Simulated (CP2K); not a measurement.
**C2H5FSSi (SMILES FC1([SiH3])CS1): GFN1-xTB**

What is the energy difference between two shapes of C2H5FSSi at GFN1-xTB? 

Program for the calculation: CP2K 2026.2.

2 further runs of the same task are left out: 1 that didn't finish, 1 set aside as unsound or not needed.

## (1) The molecule

C2H5FSSi: 10 atoms, total charge 0, spin state singlet. As SMILES, `FC1([SiH3])CS1`. The coordinates come from a GFN2-xTB relaxation.

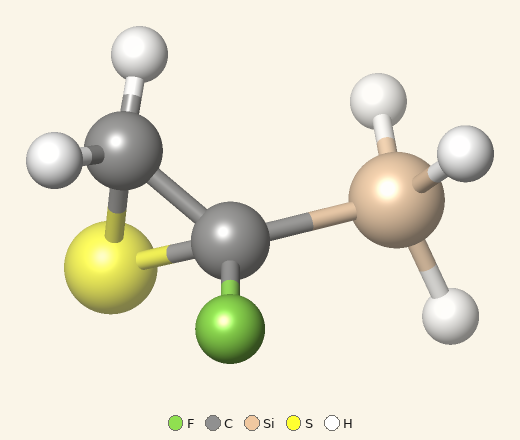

Viewed from a chosen angle; fluorine green, carbon grey, silicon light orange, sulfur yellow, hydrogen white.

## (2) Energy and gradient at GFN1-xTB

molecule.inp reads:

```
&GLOBAL
   PROJECT_NAME molecule
   RUN_TYPE ENERGY_FORCE
   PRINT_LEVEL MEDIUM
&END

&FORCE_EVAL
   METHOD Quickstep
   &DFT
      &QS
         METHOD XTB
         EPS_DEFAULT 1.0E-10
         &XTB
            GFN_TYPE TBLITE
            &TBLITE
               METHOD GFN1
            &END
            CHECK_ATOMIC_CHARGES F
         &END
      &END
      &POISSON
         PERIODIC NONE
         POISSON_SOLVER ANALYTIC
      &END
      &SCF
         SCF_GUESS ATOMIC
         EPS_SCF 1.0E-06
         MAX_SCF 150
         ADDED_MOS 2
         &DIAGONALIZATION
            ALGORITHM STANDARD
         &END
         &MIXING
            METHOD DIRECT_P_MIXING
            ALPHA 0.4
         &END
      &END
      &PRINT
         &MOMENTS
            PERIODIC F
            REFERENCE COM
            MAX_MOMENT 1
         &END
         &MO ON
            ENERGIES T
            OCCUPATION_NUMBERS T
            NDIGITS 6
            &EACH
               QS_SCF 0
            &END
            ADD_LAST NUMERIC
         &END
         &HIRSHFELD OFF
         &END
      &END
   &END
   &SUBSYS
      &CELL
         ABC 11.8 12.8 11.9
         PERIODIC NONE
      &END
      &COORD
         F     -1.895890    -0.100880    -0.027790
         C     -0.553710     0.070790    -0.225980
         Si     0.509650    -1.291950     0.583450
         C     -0.126570     1.478900    -0.377370
         S     -0.101940     0.545640    -1.918460
         H      0.175930    -1.261700     2.006480
         H      1.894260    -0.905930     0.329990
         H      0.143170    -2.549690    -0.055000
         H     -0.887540     2.247220    -0.320900
         H      0.842630     1.767610     0.005590
      &END
      &TOPOLOGY
         &CENTER_COORDINATES
         &END
      &END
   &END
   &PRINT
      &FORCES ON
      &END
   &END
&END
```

On the command line:

```
$ OMP_NUM_THREADS=1 cp2k.psmp -i molecule.inp -o molecule.out
```

Standard output:

```text
CP2K| version string:                                       CP2K version 2026.2
[...]
 GLOBAL| Method name                                                        CP2K
[...]
 GLOBAL| Run type                                                   ENERGY_FORCE
[...]
                             - Atoms:                                         10
[...]
                             - Spherical basis functions:                     40
[...]
 Number of electrons:                                                         30
[...]
  *** SCF run converged in    12 steps ***
[...]
  Fermi energy:                                                -0.27006778015945
[...]
 TB_DIPOLE| Moment [Debye]          1.86188979       0.38807717       0.95900408
 TB_DIPOLE| Derivative [a.u.]       0.00000000       0.00000000       0.00000000
[...]
 ENERGY| Total FORCE_EVAL ( QS ) energy [hartree]            -17.591772556913348
 FORCES| Atomic forces [hartree/bohr]
 FORCES|   Atom     x               y               z               |f|
 FORCES|      1 -2.58484348E-03  1.86834033E-03 -7.01461327E-04   3.26560246E-03
 FORCES|      2  3.93976158E-03 -9.54499432E-03  8.23063244E-03   1.32049971E-02
 FORCES|      3 -5.35214512E-03  7.22847757E-03 -7.56057024E-03   1.17498327E-02
 FORCES|      4 -1.59440625E-03  5.35526448E-03 -7.33222411E-03   9.21859530E-03
 FORCES|      5  2.21081263E-03 -2.34496656E-03  2.04749371E-03   3.81821832E-03
 FORCES|      6  2.50314075E-03 -3.12965994E-03 -2.53640264E-03   4.74276537E-03
 FORCES|      7 -2.38927804E-03 -2.59646411E-03  1.46564950E-03   3.82078578E-03
 FORCES|      8  2.25267048E-03  1.37340263E-03  3.00764208E-03   4.00083366E-03
 FORCES|      9 -1.91172593E-04 -2.42121735E-05  1.53125653E-03   1.54333397E-03
 FORCES|     10  1.20546005E-03  1.81481210E-03  1.84798406E-03   2.85687277E-03
 FORCES| Sum     3.01191364E-16 -1.16443313E-16 -8.06646416E-17
 FORCES| Total atomic force                                       3.32839401E-16
[...]
```

Run time: 1.1 s. Hardware: 1 thread of Intel Xeon Platinum 8488C (Sapphire Rapids), shared host; peak memory 0.19 GiB.

## (3) The distorted shape

qs.inp reads:

```
&GLOBAL
    PROJECT qs
    RUN_TYPE ENERGY_FORCE
    PRINT_LEVEL MEDIUM
&END GLOBAL

&FORCE_EVAL
    METHOD QS
    &DFT
        CHARGE 0
        MULTIPLICITY 1
        ! Quickstep
        &QS
            METHOD XTB
            EPS_DEFAULT 1.0E-10
            &XTB
                GFN_TYPE TBLITE
                &TBLITE
                    METHOD GFN1
                &END TBLITE
                CHECK_ATOMIC_CHARGES F
            &END XTB
        &END QS
        ! no periodic images
        &POISSON
            PERIODIC NONE
            POISSON_SOLVER ANALYTIC
        &END POISSON
        ! SCF settings
        &SCF
            SCF_GUESS ATOMIC
            EPS_SCF 1.0E-06
            MAX_SCF 150
            ADDED_MOS 2
            &DIAGONALIZATION
                ALGORITHM STANDARD
            &END DIAGONALIZATION
            &MIXING
                METHOD DIRECT_P_MIXING
                ALPHA 0.4
            &END MIXING
        &END SCF
        &PRINT
            &MOMENTS
                PERIODIC F
                REFERENCE COM
                MAX_MOMENT 1
            &END MOMENTS
            &MO ON
                ENERGIES T
                OCCUPATION_NUMBERS T
                NDIGITS 6
                &EACH
                    QS_SCF 0
                &END EACH
                ADD_LAST NUMERIC
            &END MO
            &HIRSHFELD OFF
            &END HIRSHFELD
        &END PRINT
    &END DFT
    &SUBSYS
        ! vacuum box
        &CELL
            ABC [angstrom] 11.9 12.8 11.9
            PERIODIC NONE
        &END CELL
        &COORD
            F     -1.924126     0.013001    -0.035095
            C     -0.492548     0.185679    -0.268328
            Si     0.380736    -1.261956     0.572485
            C     -0.095934     1.508199    -0.329139
            S     -0.153795     0.536110    -1.876491
            H      0.207747    -1.193756     2.001917
            H      1.932919    -0.871208     0.336598
            H      0.164020    -2.572480    -0.037824
            H     -0.941531     2.269694    -0.409811
            H      0.738943     1.690041    -0.054909
        &END COORD
        &TOPOLOGY
            &CENTER_COORDINATES
            &END CENTER_COORDINATES
        &END TOPOLOGY
    &END SUBSYS
    ! extra output
    &PRINT
        &FORCES ON
        &END FORCES
    &END PRINT
&END FORCE_EVAL
```

On the command line:

```
$ OMP_NUM_THREADS=1 cp2k.psmp -i qs.inp > qs.out 2>&1
```

Standard output:

```text
CP2K| version string:                                       CP2K version 2026.2
[...]
 GLOBAL| Method name                                                        CP2K
[...]
 GLOBAL| Run type                                                   ENERGY_FORCE
[...]
                             - Atoms:                                         10
[...]
                             - Spherical basis functions:                     40
[...]
 Number of electrons:                                                         30
[...]
  *** SCF run converged in    12 steps ***
[...]
  Fermi energy:                                                -0.26940728690243
[...]
 TB_DIPOLE| Moment [Debye]          1.87636396       0.50486017       0.79439008
 TB_DIPOLE| Derivative [a.u.]       0.00000000       0.00000000       0.00000000
[...]
 ENERGY| Total FORCE_EVAL ( QS ) energy [hartree]            -17.529885473616627
 FORCES| Atomic forces [hartree/bohr]
 FORCES|   Atom     x               y               z               |f|
 FORCES|      1  1.96071143E-02  2.21422825E-03  3.01376077E-04   1.97340458E-02
 FORCES|      2 -6.51082153E-02 -9.46078292E-02  6.64175116E-02   1.32668786E-01
 FORCES|      3  4.14764175E-02  8.24012124E-03 -1.13504777E-02   4.37838572E-02
 FORCES|      4 -2.11458819E-01  3.16668481E-02 -9.51667929E-02   2.34039184E-01
 FORCES|      5  2.02699217E-02  1.42448596E-02 -5.32052314E-02   5.86905649E-02
 FORCES|      6 -3.80080000E-03 -3.39336158E-03  3.42219358E-03   6.13778399E-03
 FORCES|      7 -3.32046817E-02 -1.03409214E-02  4.48702825E-03   3.50659231E-02
 FORCES|      8 -2.27357017E-03  6.17348020E-03  2.83075748E-03   7.16199462E-03
 FORCES|      9  2.75941513E-02 -1.48580337E-02  1.16706662E-02   3.34425299E-02
 FORCES|     10  2.06898481E-01  6.06606084E-02  7.05929688E-02   2.26870135E-01
 FORCES| Sum    -1.38777878E-16  6.93889390E-18  1.52655666E-16
 FORCES| Total atomic force                                       2.06424805E-16
[...]
```

Run time: 1.1 s. Hardware: 1 thread of Intel Xeon Platinum 8488C (Sapphire Rapids), shared host; peak memory 0.19 GiB.

## (4) Results

At GFN1-xTB:

| quantity | value |
| --- | --- |
| first shape: total energy | -17.59177 Eh |
| first shape: dipole moment (from atomic charges alone) | 2.13 D |
| first shape: HOMO energy | -11.15 eV |
| first shape: LUMO energy | -6.45 eV |
| first shape: HOMO–LUMO gap | 4.69 eV |
| first shape: largest force on an atom | 0.679 eV/Å |
| distorted shape: total energy | -17.52989 Eh |
| distorted shape: dipole moment (from atomic charges alone) | 2.10 D |
| distorted shape: HOMO energy | -11.22 eV |
| distorted shape: LUMO energy | -6.43 eV |
| distorted shape: HOMO–LUMO gap | 4.79 eV |
| distorted shape: largest force on an atom | 12.035 eV/Å |
| energy change with the atoms displaced | 1.684 eV |

In words: With the atoms displaced the energy rises by 1.68 eV (162 kJ/mol). The first shape isn't relaxed at this level, so the change isn't measured from a minimum. The largest force (first shape) is 0.68 eV/Å: the shape isn't a stationary point for this species at this level. The dipole (first shape) comes from point charges on the atoms alone, without atomic dipoles, so it is partial. The dipole (distorted shape) comes from point charges on the atoms alone, without atomic dipoles, so it is partial.
